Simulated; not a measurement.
# ScAs5: one candidate of a structure search, part 2 of 4

Aim: relax a trial structure of ScAs5 and see where it ends.

DFT PBE, scalar-relativistic, plane waves, PAW. Earlier steps stand in the parts before.

### 3 Coarse relaxation

input.yaml reads:

```yaml
crystal:
  lattice:
    - [4.35259088, 2.51296952, 2.22971559]
    - [-4.35259088, 2.51296952, 2.22971559]
    - [0.0, -5.02593904, 2.22971559]
  atoms:
    - { symbol: Sc, position: [0.5, 0.5, 0.5] }
    - { symbol: As, position: [0.17486407, 0.17486407, 0.17486407] }
    - { symbol: As, position: [0.82513593, 0.82513593, 0.82513593] }
    - { symbol: As, position: [0.5, 0.0, 0.5] }
    - { symbol: As, position: [0.5, 0.5, 0.0] }
    - { symbol: As, position: [0.0, 0.5, 0.5] }
basis:
  ecutwfc: 420
kpoints:
  mp_grid: { grid: [3, 3, 3] }
hamiltonian:
  xc: pbe
scf:
  occupations: { method: gaussian, width: 0.1 }
  lower_state_search: "off"
output:
  forces: true
  stress: true
  eigenvalues: true
relax:
  adjacent_minimum: "off"
  f_tol: 0.04
  max_steps: 70
  cell: { stress_tol: 0.4 }
```

Launch:

```console
> dft run input.yaml --threads 1 --pin off --max-ram 2560MiB --backend cpu --events-out ev --progress --plain --runs-dir out
```

The program printed:

```text
Warning: RAYON_NUM_THREADS=1 ignored (pool sized by the plan → 1); use --threads N
Engine: dft, aarch64-unknown-linux-gnu
Pseudopotentials: kind: paw
Pseudopotential: Sc, paw, valence charge 11, recommended cutoff 420 eV (normal), Sc.paw
Pseudopotential: As, paw, valence charge 15, recommended cutoff 420 eV (normal), As.paw
Functional definition: PBE
  parameter kappa = 0.804
  parameter beta = 0.06672455060314922
  exchange = pbe_x(kappa = kappa, mu = beta*pi^2/3)
  correlation = pbe_c(beta = beta)
Crystal: 6 atoms, lattice volume = 146.331 Å³
Basis set: ecut = 420 eV, 2881 PW (Γ), exchange–correlation on 80×80×80 points (8 copies of the dense FFT grid, shifted against one another)
Bands: 52, of which v1, the nominal top of the filled ones, is band 43 counted from 1 (42 counted from 0)
Symmetry: 12 space group operations
Space group: R-3m (ITA 166), of the structure as read, at distance tolerance 5.3e-5 Å
k-points: 6 of 27
Non-local potential: Sc, projectors of the file, l = 0: 3, l = 1: 2, l = 2: 3, l = 3: 1
Non-local potential: As, projectors of the file, l = 0: 2, l = 1: 2, l = 2: 3, l = 3: 1
PAW form: soft (Blöchl's): semilocal exchange-correlation on the pseudo side does not see the compensation charge
PAW one-centre angular grid: Sc, 590 points (default); XC on 64 Gauss nodes
PAW one-centre angular grid: As, 590 points (default); XC on 64 Gauss nodes
Initial density: superposition of atomic densities (neutral atoms: chi_scale 0, normalization atom), corrected by the library's trained network
Initial wavefunctions: pseudopotential atomic-orbital guess
Functional: x = pbe(κ = 0.804, μ = 0.2195149727645171), c = pbe(β = 0.06672455060314922)
SCF iter   1: F=—  HF=-26413.717284 eV  |F-HF|=—  |Δ(HF+E_count)|=         —  Δρ=5.46e-3  dr2=6.58e-2  ethr=1.77e-3  ⟨swp⟩=5.7  Hψ=1087  notcnv=0
preconditioner: auto → LDOS  [metal: Δε(μ)=0.084 eV  Ē_g=7.910 eV  σ=0.100 eV  W_gap=0.40  n_scr=36 (ndim 8)  ℏωp=16.2 eV  f_vac=0.098  D(μ)=4.89/eV (n_scr^D=36)  β→1.0]
SCF iter   2: F=—  HF=-26413.703510 eV  |F-HF|=—  |Δ(HF+E_count)|=   1.38e-2  Δρ=1.60e-3  dr2=3.03e-3  ethr=7.66e-5  ⟨swp⟩=2.0  Hψ=498  notcnv=0  defer=12
SCF iter   3: F=—  HF=-26413.703511 eV  |F-HF|=—  |Δ(HF+E_count)|=   3.76e-7  Δρ=6.12e-4  dr2=7.25e-4  ethr=3.52e-6  ⟨swp⟩=2.0  Hψ=590  notcnv=0  defer=12
SCF iter   4: F=—  HF=-26413.703360 eV  |F-HF|=—  |Δ(HF+E_count)|=   1.51e-4  Δρ=2.00e-4  dr2=6.87e-5  ethr=8.44e-7  ⟨swp⟩=2.0  Hψ=551  notcnv=0  defer=12
SCF iter   5: F=—  HF=-26413.703334 eV  |F-HF|=—  |Δ(HF+E_count)|=   2.52e-5  Δρ=4.25e-5  dr2=3.24e-6  ethr=7.99e-8  ⟨swp⟩=2.0  Hψ=558  notcnv=0  defer=12
SCF iter   6: F=—  HF=-26413.703334 eV  |F-HF|=—  |Δ(HF+E_count)|=   7.46e-7  Δρ=1.29e-5  dr2=2.79e-7  ethr=3.77e-9  ⟨swp⟩=2.0  Hψ=551  notcnv=0  defer=12
SCF iter   7: F=-26413.703334 eV  HF=-26413.703334 eV  |F-HF|=3.75e-9  |Δ(HF+E_count)|=   1.63e-7  Δρ=2.75e-6  dr2=1.56e-8  ethr=1.16e-10  ⟨swp⟩=8.8  Hψ=1242  notcnv=0
SCF 1 converged in 7 iterations: F = -26413.703334 eV  dr2 = 1.56e-8
relax step   1: F+E_penalty+E_count = -26413.70333369 eV  Δ(F+E_penalty+E_count) = +0.000e0 eV  max|allowed force component| = 5.688e0 eV/Å  Δτ_max = 0.0000 Å  P = +8.524 GPa  Ω = 146.331 Å³  (7 SCF iters, dr2 threshold 1.00e-7 eV, accepted)
Crystal: 6 atoms, lattice volume = 151.865 Å³
Basis set: ecut = 420 eV, 2965 PW (Γ), exchange–correlation on 80×80×80 points (8 copies of the dense FFT grid, shifted against one another)
Initial density: handed on by an earlier stage of this run
Initial wavefunctions: those handed on with the density
iter 1 solved again at ethr=7.29e-4 eV; its pass at ethr=3.10e-3 eV (dr2=6.27e-1 eV) is discarded
SCF iter   1: F=—  HF=-26415.326154 eV  |F-HF|=—  |Δ(HF+E_count)|=         —  Δρ=1.28e-2  dr2=6.27e-1  ethr=7.29e-4  ⟨swp⟩=1.0  Hψ=1628  notcnv=0
preconditioner: auto → LDOS  [insulator: Δε(μ)=0.155 eV  Ē_g=7.820 eV  σ=0.100 eV  W_gap=0.68  n_scr=42 (ndim 8)  ℏωp=15.9 eV  f_vac=0.094  D(μ)=3.58/eV (n_scr^D=24)  ε∞_Penn≈5.2  β→1.0]
SCF iter   2: F=—  HF=-26415.246506 eV  |F-HF|=—  |Δ(HF+E_count)|=   7.96e-2  Δρ=9.37e-3  dr2=2.94e-1  ethr=7.29e-4  ⟨swp⟩=3.7  Hψ=738  notcnv=0  defer=1
SCF iter   3: F=—  HF=-26415.190088 eV  |F-HF|=—  |Δ(HF+E_count)|=   5.64e-2  Δρ=1.30e-3  dr2=5.65e-3  ethr=3.42e-4  ⟨swp⟩=2.8  Hψ=489  notcnv=0  defer=7
SCF iter   4: F=—  HF=-26415.189284 eV  |F-HF|=—  |Δ(HF+E_count)|=   8.04e-4  Δρ=2.04e-4  dr2=6.88e-5  ethr=6.56e-6  ⟨swp⟩=2.0  Hψ=379  notcnv=0  defer=7
SCF iter   5: F=—  HF=-26415.189283 eV  |F-HF|=—  |Δ(HF+E_count)|=   7.88e-7  Δρ=7.23e-5  dr2=9.63e-6  ethr=8.00e-8  ⟨swp⟩=2.0  Hψ=558  notcnv=0  defer=7
SCF iter   6: F=-26415.189280 eV  HF=-26415.189280 eV  |F-HF|=1.68e-7  |Δ(HF+E_count)|=   3.34e-6  Δρ=1.62e-5  dr2=2.75e-7  ethr=6.98e-10  ⟨swp⟩=7.2  Hψ=1648  notcnv=0
SCF 2 converged in 6 iterations: F = -26415.189280 eV  dr2 = 2.75e-7
relax step   2: F+E_penalty+E_count = -26415.18927972 eV  Δ(F+E_penalty+E_count) = -1.486e0 eV  max|allowed force component| = 1.067e0 eV/Å  Δτ_max = 0.1024 Å  P = +2.828 GPa  Ω = 151.865 Å³  energy of the carried Pulay correction = -7.463e-4 eV  (6 SCF iters, dr2 threshold 6.00e-7 eV, accepted)
Crystal: 6 atoms, lattice volume = 149.861 Å³
Basis set: ecut = 420 eV, 2895 PW (Γ), exchange–correlation on 80×80×80 points (8 copies of the dense FFT grid, shifted against one another)
iter 1 solved again at ethr=5.71e-5 eV; its pass at ethr=3.10e-3 eV (dr2=4.91e-2 eV) is discarded
SCF iter   1: F=—  HF=-26415.632412 eV  |F-HF|=—  |Δ(HF+E_count)|=         —  Δρ=4.57e-3  dr2=5.00e-2  ethr=5.71e-5  ⟨swp⟩=2.0  Hψ=1680  notcnv=0
preconditioner: auto → LDOS  [metal: Δε(μ)=0.036 eV  Ē_g=7.671 eV  σ=0.100 eV  W_gap=0.20  n_scr=42 (ndim 8)  ℏωp=16.1 eV  f_vac=0.073  D(μ)=5.82/eV (n_scr^D=50)  β→1.0]
SCF iter   2: F=—  HF=-26415.623130 eV  |F-HF|=—  |Δ(HF+E_count)|=   9.28e-3  Δρ=2.47e-3  dr2=1.52e-2  ethr=5.71e-5  ⟨swp⟩=2.2  Hψ=622  notcnv=0
SCF iter   3: F=—  HF=-26415.618104 eV  |F-HF|=—  |Δ(HF+E_count)|=   5.03e-3  Δρ=4.22e-4  dr2=4.23e-4  ethr=1.77e-5  ⟨swp⟩=2.0  Hψ=578  notcnv=0
SCF iter   4: F=—  HF=-26415.617992 eV  |F-HF|=—  |Δ(HF+E_count)|=   1.12e-4  Δρ=1.25e-4  dr2=2.76e-5  ethr=4.92e-7  ⟨swp⟩=2.0  Hψ=561  notcnv=0
SCF iter   5: F=—  HF=-26415.618002 eV  |F-HF|=—  |Δ(HF+E_count)|=   1.05e-5  Δρ=3.33e-5  dr2=3.52e-6  ethr=3.20e-8  ⟨swp⟩=2.0  Hψ=562  notcnv=0
SCF iter   6: F=-26415.618002 eV  HF=-26415.618002 eV  |F-HF|=1.47e-8  |Δ(HF+E_count)|=   4.57e-7  Δρ=1.00e-5  dr2=1.23e-7  ethr=6.98e-10  ⟨swp⟩=7.3  Hψ=1627  notcnv=0
SCF 3 converged in 6 iterations: F = -26415.618002 eV  dr2 = 1.23e-7
relax step   3: F+E_penalty+E_count = -26415.61800190 eV  Δ(F+E_penalty+E_count) = -4.287e-1 eV  max|allowed force component| = 2.976e-1 eV/Å  Δτ_max = 0.0241 Å  P = +1.942 GPa  Ω = 149.861 Å³  energy of the carried Pulay correction = -4.792e-4 eV  (6 SCF iters, dr2 threshold 6.00e-7 eV, accepted)
[... from here on, the SCF cycles and remarks between the steps are left out ...]
relax step   4: F+E_penalty+E_count = -26415.83140559 eV  Δ(F+E_penalty+E_count) = -2.134e-1 eV  max|allowed force component| = 1.158e-1 eV/Å  Δτ_max = 0.0083 Å  P = +0.832 GPa  Ω = 150.306 Å³  energy of the carried Pulay correction = -5.389e-4 eV  (5 SCF iters, dr2 threshold 6.00e-7 eV, accepted)
relax step   5: F+E_penalty+E_count = -26415.85988400 eV  Δ(F+E_penalty+E_count) = -2.848e-2 eV  max|allowed force component| = 1.763e-2 eV/Å  Δτ_max = 0.0113 Å  P = +1.667 GPa  Ω = 146.132 Å³  energy of the carried Pulay correction = +2.733e-5 eV  (7 SCF iters, dr2 threshold 6.00e-7 eV, accepted)
relax step   6: F+E_penalty+E_count = -26415.88941986 eV  Δ(F+E_penalty+E_count) = -2.954e-2 eV  max|allowed force component| = 6.560e-2 eV/Å  Δτ_max = 0.0061 Å  P = +0.072 GPa  Ω = 150.554 Å³  energy of the carried Pulay correction = -5.720e-4 eV  (6 SCF iters, dr2 threshold 6.00e-7 eV, accepted)
relax step   7: F+E_penalty+E_count = -26415.88961327 eV  Δ(F+E_penalty+E_count) = -1.934e-4 eV  max|allowed force component| = 4.721e-2 eV/Å  Δτ_max = 0.0059 Å  P = -0.060 GPa  Ω = 150.766 Å³  energy of the carried Pulay correction = -6.003e-4 eV  (5 SCF iters, dr2 threshold 2.69e-7 eV, accepted)
relax step   8: F+E_penalty+E_count = -26415.88979636 eV  Δ(F+E_penalty+E_count) = -1.831e-4 eV  max|allowed force component| = 4.976e-4 eV/Å  Δτ_max = 0.0025 Å  P = -0.002 GPa  Ω = 150.651 Å³  energy of the carried Pulay correction = -5.850e-4 eV  (5 SCF iters, dr2 threshold 1.39e-7 eV, accepted)
relax step   9: F+E_penalty+E_count = -26415.90955736 eV  Δ(F+E_penalty+E_count) = -1.976e-2 eV  max|allowed force component| = 6.942e-3 eV/Å  Δτ_max = 0.0000 Å  P = +0.224 GPa  Ω = 150.651 Å³  stress off target by 6.20e-1 GPa  SCF on the basis re-selected at this cell (its energy is not comparable with the rows above)  (5 SCF iters)
relax step  10: F+E_penalty+E_count = -26415.91125140 eV  Δ(F+E_penalty+E_count) = -1.694e-3 eV  max|allowed force component| = 1.568e-4 eV/Å  Δτ_max = 0.0004 Å  P = +0.021 GPa  Ω = 150.997 Å³  energy of the carried Pulay correction = -4.229e-5 eV  (5 SCF iters, dr2 threshold 6.00e-7 eV, accepted)
iter 1 solved again at ethr=2.65e-8 eV; its pass at ethr=3.10e-3 eV (dr2=2.28e-5 eV) is discarded
SCF iter   1: F=—  HF=-26415.911339 eV  |F-HF|=—  |Δ(HF+E_count)|=         —  Δρ=1.03e-5  dr2=4.37e-8  ethr=2.65e-8  ⟨swp⟩=3.0  Hψ=1765  notcnv=0
preconditioner: auto → LDOS  [insulator: Δε(μ)=0.205 eV  Ē_g=7.522 eV  σ=0.100 eV  W_gap=0.85  n_scr=32 (ndim 8)  ℏωp=16.0 eV  f_vac=0.048  D(μ)=1.91/eV (n_scr^D=6)  ε∞_Penn≈5.5  β→1.0]
SCF iter   2: F=—  HF=-26415.911315 eV  |F-HF|=—  |Δ(HF+E_count)|=   2.43e-5  Δρ=3.93e-6  dr2=5.76e-8  ethr=5.08e-11  ⟨swp⟩=2.8  Hψ=578  notcnv=0
SCF iter   3: F=—  HF=-26415.911315 eV  |F-HF|=—  |Δ(HF+E_count)|=   1.73e-8  Δρ=1.65e-6  dr2=1.17e-8  ethr=5.08e-11  ⟨swp⟩=2.0  Hψ=563  notcnv=0
SCF iter   4: F=-26415.911315 eV  HF=-26415.911315 eV  |F-HF|=5.82e-10  |Δ(HF+E_count)|=   2.00e-9  Δρ=4.95e-7  dr2=4.86e-10  ethr=4.47e-12  ⟨swp⟩=3.0  Hψ=1111  notcnv=0
SCF 11 converged in 4 iterations: F = -26415.911315 eV  dr2 = 4.86e-10
relax step  11: F+E_penalty+E_count = -26415.91131515 eV  Δ(F+E_penalty+E_count) = -6.376e-5 eV  max|allowed force component| = 1.696e-4 eV/Å  Δτ_max = 0.0000 Å  P = +0.021 GPa  Ω = 150.997 Å³  stress off target by 6.94e-2 GPa  SCF on the basis re-selected at this cell (its energy is not comparable with the rows above)  (4 SCF iters)
basis re-selected at this cell: Δ(F+E_penalty+E_count) = -6.376e-5 eV, ΔP = -0.001 GPa vs the last step (what re-selecting the basis moved, of the pressure what is left beyond the Pulay correction that the steps carried, after the strain that the cell walked since its last selection, with what the two solves' SCF thresholds leave and, on support functions, any second-order correction that the steps lacked; it is no measure of the basis error at this ecutwfc). This SCF's stress stands 6.94e-2 GPa from its target on what of the cell is left free (relax.cell.stress_tol is 4.00e-1 GPa) and its largest allowed force component is 1.70e-4 eV/Å (relax.f_tol is 4.00e-2 eV/Å): within both
SCF converged after 4 iterations
Free energy (F): -26415.911315 eV
Harris-Foulkes:  -26415.911315 eV  (|F-HF|=5.82e-10)
Internal energy: -26415.901784 eV  (E = F + TS)
E sigma→0 (E₀):  -26415.906549 eV
Entropy (-TS):   -0.009532 eV (-1.589 meV/atom)
Fermi energy:    7.840265 eV
--- Per-component energies (eV) ---
  E_band       = -1508.996049
  E_kinetic    = 772.282517
  E_local      = -10489.596783  (includes V_loc(G=0)·N_el)
  E_nonlocal   = -3272.445295
  E_hartree    = 5476.874187
  E_xc         = -498.775830
  E_vxc        = -522.865901  (∫ρ·V_xc dr)
  E_paw        = -10127.754598  (= ΣΔE_a)
  E_vpaw       = 1049.880458  (= ΣTr[D̂ρ^β])
  E_aug_tail   = 0.000049  (compensation charges beyond the density's cutoff)
  E_ewald      = -8276.486030
  E_smearing   = -0.009532  (= −TS)
  E_closure    = -0.000000  (closes the sum)
  Σ components = -26415.911315   (vs F -26415.911315, Δ=0.00e0)
--- Forces (eV/Å), atoms counted from 1 ---
  atom   1  Sc    -0.00000000     0.00000000     0.00000000
  atom   2  As    -0.00000000    -0.00000000    -0.00016963
  atom   3  As     0.00000000     0.00000000     0.00016963
  atom   4  As     0.00000000     0.00000000     0.00000000
  atom   5  As     0.00000000    -0.00000000     0.00000000
  atom   6  As     0.00000000     0.00000000     0.00000000
  max |Σ_I F_I| component: 3.47e-18 eV/Å
--- Stress (GPa, compression-positive) ---
       -0.003820       0.000000       0.000000
        0.000000      -0.003820       0.000000
        0.000000       0.000000       0.069357
  P = ⅓ Tr σ = 0.0206 GPa (0.206 kbar)
--- Band table (eV; the first three rows and the last of 6) ---
  k-point 0: bands = ["-41.2803", "-27.9743", "-27.9089", "-27.9089", "-27.8712", "-27.8712", "-27.8630", "-27.8630", "-27.8581", "-27.8581", "-27.8488", "-27.5952", "-27.5916", "-27.5916", "-27.5908", "-27.5908", "-27.5896", "-27.4963", "-27.4947", "-27.4947", "-27.4589", "-27.4589", "-27.4539", "-27.4444", "-27.4427", "-27.4427", "-20.0791", "-19.9247", "-19.9247", "-5.0945", "-2.0132", "-2.0132", "-1.9714", "-1.7557", "4.3566", "4.3566", "4.5444", "5.1126", "5.1126", "7.0317", "7.2877", "7.9708", "7.9708", "8.9553", "8.9553", "9.7546", "9.7546", "9.8722", "10.4253", "10.4253", "10.7228", "10.7228"]
  k-point 1: bands = ["-41.2801", "-27.9748", "-27.9107", "-27.9095", "-27.8702", "-27.8683", "-27.8626", "-27.8626", "-27.8593", "-27.8588", "-27.8483", "-27.5944", "-27.5923", "-27.5918", "-27.5908", "-27.5906", "-27.5898", "-27.4961", "-27.4954", "-27.4947", "-27.4589", "-27.4579", "-27.4550", "-27.4450", "-27.4437", "-27.4428", "-20.0786", "-19.9245", "-19.9239", "-4.6829", "-3.4208", "-2.0035", "-1.8051", "-0.6518", "3.5445", "4.6541", "4.8300", "5.3173", "5.3713", "6.5018", "7.1952", "7.3262", "7.5375", "7.7404", "8.2277", "9.2557", "9.7161", "10.4201", "10.4827", "10.7080", "11.2752", "11.3378"]
  k-point 2: bands = ["-41.2800", "-27.9747", "-27.9107", "-27.9107", "-27.8683", "-27.8683", "-27.8623", "-27.8623", "-27.8596", "-27.8595", "-27.8485", "-27.5944", "-27.5926", "-27.5918", "-27.5907", "-27.5902", "-27.5901", "-27.4964", "-27.4953", "-27.4951", "-27.4587", "-27.4568", "-27.4564", "-27.4454", "-27.4442", "-27.4433", "-20.0782", "-19.9239", "-19.9233", "-4.2453", "-3.7405", "-2.4319", "-1.8481", "-0.0197", "3.1127", "4.4271", "4.8774", "5.4519", "5.5955", "5.6447", "6.6579", "7.0786", "7.5151", "7.9456", "8.4181", "9.0428", "10.2756", "10.3117", "10.5787", "11.0589", "12.2049", "12.3412"]
  k-point 5: bands = ["-41.2799", "-27.9749", "-27.9100", "-27.9089", "-27.8712", "-27.8693", "-27.8627", "-27.8627", "-27.8589", "-27.8583", "-27.8482", "-27.5946", "-27.5925", "-27.5917", "-27.5910", "-27.5901", "-27.5898", "-27.4965", "-27.4956", "-27.4952", "-27.4594", "-27.4570", "-27.4559", "-27.4456", "-27.4452", "-27.4431", "-20.0776", "-19.9230", "-19.9230", "-4.4130", "-3.1762", "-2.3582", "-1.7090", "-0.8972", "3.4331", "3.6606", "4.0329", "4.8612", "5.6218", "6.4585", "7.0184", "7.4623", "8.1356", "8.6566", "8.7424", "9.4885", "9.9179", "9.9746", "11.1133", "11.3014", "11.6056", "12.8606"]
--- Relaxed structure (9 steps of the walk, 9 accepted, 2 SCFs on fresh bases) ---
  F+E_penalty+E_count = -26415.91131515 eV   max|allowed force component| = 1.696e-4 eV/Å   (the final SCF, on the basis selected at the relaxed cell)
  cell:  # Å, volume = 150.9967 Å³
    - [4.063001013832391, 2.3457747290538538, 2.640480203413516]
    - [-4.063001013832391, 2.3457747290538538, 2.640480203413516]
    - [3.364101290883637e-17, -4.6915494581077075, 2.640480203413516]
  atoms:
    - { symbol: Sc, position: [0.49999999999999994, 0.49999999999999994, 0.49999999999999994] }
    - { symbol: As, position: [0.15350312634752108, 0.15350312634752108, 0.15350312634752108] }
    - { symbol: As, position: [0.8464968736524786, 0.8464968736524786, 0.8464968736524786] }
    - { symbol: As, position: [0.49999999999999994, -5.551115123125783e-17, 0.4999999999999999] }
    - { symbol: As, position: [0.4999999999999999, 0.4999999999999999, -5.551115123125783e-17] }
    - { symbol: As, position: [-5.551115123125783e-17, 0.49999999999999994, 0.4999999999999999] }
```

Wall time 41 s (1 thread of Arm Neoverse V1, shared host); peak memory 0.41 GiB.

Step by step:

```csv
step,energy from step 1 (eV/cell),largest force component (eV/Å),pressure (GPa),volume (Å³)
1,0.0000,5.6876,8.52,146.33
2,-1.4859,1.0668,2.83,151.87
3,-1.9147,0.2976,1.94,149.86
4,-2.1281,0.1158,0.83,150.31
5,-2.1565,0.0176,1.67,146.13
6,-2.1861,0.0656,0.07,150.55
7,-2.1863,0.0472,-0.06,150.77
8,-2.1865,0.0005,0.00,150.65
9,-2.2062,0.0069,0.22,150.65
10,-2.2079,0.0002,0.02,151.00
11,-2.2080,0.0002,0.02,151.00
```

Step 1 is the start. Steps 9, 11 each repeat the geometry before them on a plane-wave basis chosen anew, so the energy can jump there without any move.

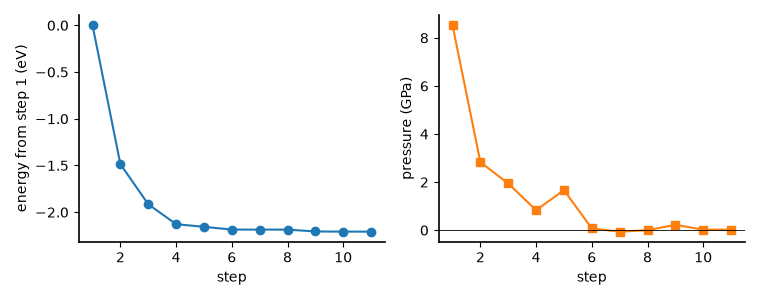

Energy and pressure along the relaxation.

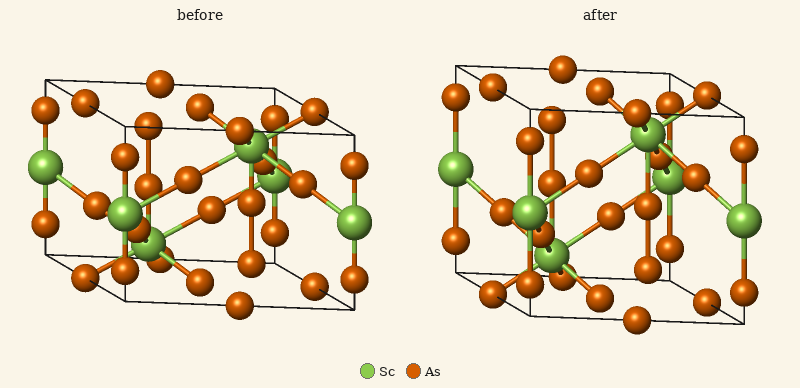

Before and after, at one scale.

Lengths and angles in the start's conventional setting:

|  | before | after | change |
| --- | --- | --- | --- |
| a (Å) | 8.705 | 8.126 | -6.7 % |
| b (Å) | 8.705 | 8.126 | -6.7 % |
| c (Å) | 6.689 | 7.921 | +18.4 % |
| volume (Å³/atom) | 24.39 | 25.17 | +3.2 % |
| shortest distance (Å) | 2.175 | 2.432 | +11.8 % |
| space group (0.01 Å) | R-3m | R-3m | same |

Forces and stress were held to the start's 12 operations: a distortion of lower symmetry was not tested.

### 4 Spin check on a coarse mesh

input.yaml reads:

```yaml
crystal:
  lattice:
    - [4.0630010138, 2.3457747291, 2.6404802034]
    - [-4.0630010138, 2.3457747291, 2.6404802034]
    - [0.0, -4.6915494581, 2.6404802034]
  atoms:
    - { symbol: Sc, position: [0.5, 0.5, 0.5], spin: 1.0 }
    - { symbol: As, position: [0.1535031263, 0.1535031263, 0.1535031263] }
    - { symbol: As, position: [0.8464968737, 0.8464968737, 0.8464968737] }
    - { symbol: As, position: [0.5, 0.0, 0.5] }
    - { symbol: As, position: [0.5, 0.5, 0.0] }
    - { symbol: As, position: [0.0, 0.5, 0.5] }
basis:
  ecutwfc: 420
kpoints:
  mp_grid: { grid: [3, 3, 3] }
hamiltonian:
  xc: pbe
scf:
  occupations: { method: gaussian, width: 0.1 }
  lower_state_search: "off"
output:
  forces: true
  stress: true
  eigenvalues: true
  populations: true
magnetization:
  spin_polarized: true
```

Launch:

```console
> dft run input.yaml --threads 1 --pin off --max-ram 2560MiB --backend cpu --events-out ev --progress --plain --runs-dir out
```

The program printed, cut to the lines that bear on the results:

```text
[...]
SCF converged after 16 iterations
Magnetization: 0.0000 μB (43.0000 up, 43.0000 down)
Absolute magnetization: 0.0000 μB (∫|ρ↑−ρ↓|, with the PAW one-centre terms)
Spin contamination: 0.0000 ħ² per cell (⟨S²⟩ above its minimum at these occupations)
[...]
       -0.000000      -0.003807       0.000000
       -0.000000       0.000000       0.069377
  P = ⅓ Tr σ = 0.0206 GPa (0.206 kbar)
--- Band table (eV; the first three rows and the last of 12) ---
[...]
--- Löwdin populations: 6 sites ---
  site symbol       q [e]    m [muB]
     0     Sc     10.4361     0.0000
     1     As     14.9428    -0.0000
     2     As     14.9428    -0.0000
     3     As     15.1547     0.0000
     4     As     15.1547     0.0000
     5     As     15.1547     0.0000
  spilling = 0.002491 (of n_electrons = 86.000000)
```

Run time: 13 s. Hardware: 1 thread of Arm Neoverse V1, shared host; peak memory 0.44 GiB.

Site by site:

| atom | Löwdin electrons |
| --- | --- |
| Sc1 | 10.44 |
| As2 | 14.94 |
| As3 | 14.94 |
| As4 | 15.15 |
| As5 | 15.15 |
| As6 | 15.15 |

The Löwdin counts miss 0.21 of the 86 electrons, which the atomic orbitals do not span, so they are no charges.

The same cell is solved with trial moments on Sc. The largest site moment that stays is 0.00 μB and the cell's total 0.00 μB. The workflow keeps spin only above 0.25 μB on a site, so the next run goes without spin.

[end of part 2 of 4]
